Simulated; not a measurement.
# Bands of honeycomb BAs 5 layers along high-symmetry lines in an electric field

Honeycomb BAs 5 layers; a = 3.370 Å in the plane. A PBE calculation by the program (a plane-wave cutoff of 420 eV and 18 × 18 × 1 k-points). The field stands at right angles to the layer. Each panel has its zero at its own valence-band top.

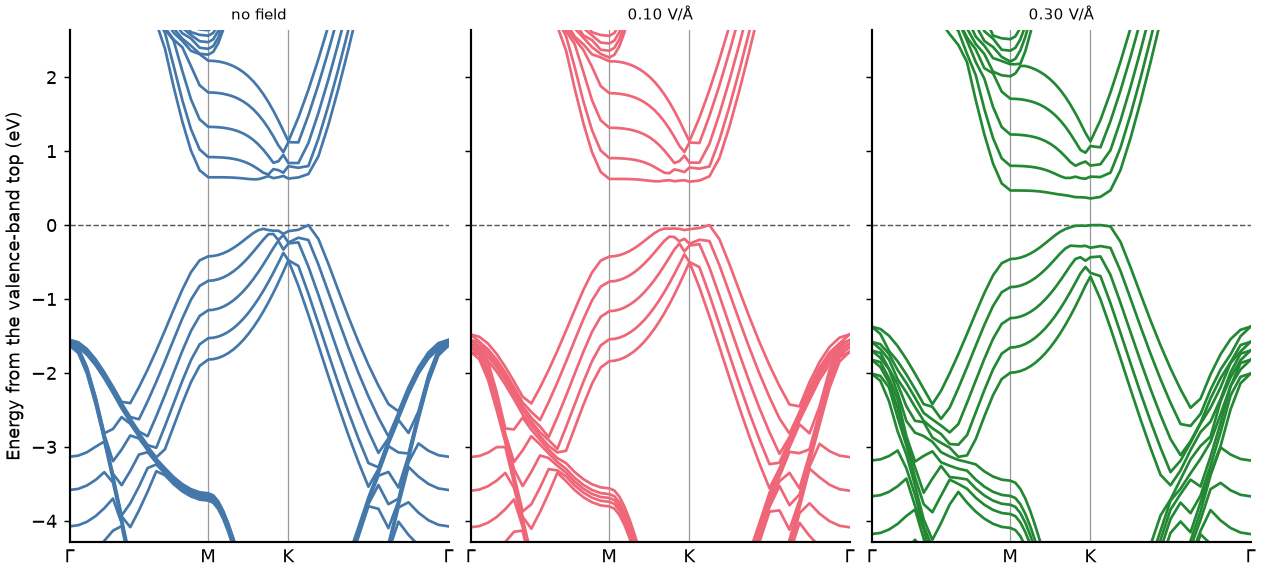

| field | gap on the path (eV) | smallest vertical gap (eV) | valence top | conduction bottom |
| --- | --- | --- | --- | --- |
| no field | 0.62 | 0.69 | between K and Γ (about 12 % of the way from K) | between K and M (about 44 % of the way from K) |
| 0.10 V/Å | 0.59 | 0.64 | between K and Γ (about 12 % of the way from K) | K |
| 0.30 V/Å | 0.36 | 0.36 | between K and Γ (about 6 % of the way from K) | K |

The gap on this path is largest with no field, 0.62 eV, and smallest with 0.30 V/Å, 0.36 eV. Gaps from PBE tend to fall short of measured ones, often by a third or more. Spin–orbit coupling isn't included.

What the underlying runs cost (PBE-D3(BJ), BAs, 10 atoms, k-mesh 18×18×1, cutoff 420 eV), all on 4 threads of Arm Neoverse V2, shared host:

| run | runs | wall time |
| --- | --- | --- |
| SCF, bands and DOS | 1 | 40 s |
| SCF and bands | 2 | 43 to 45 s each |
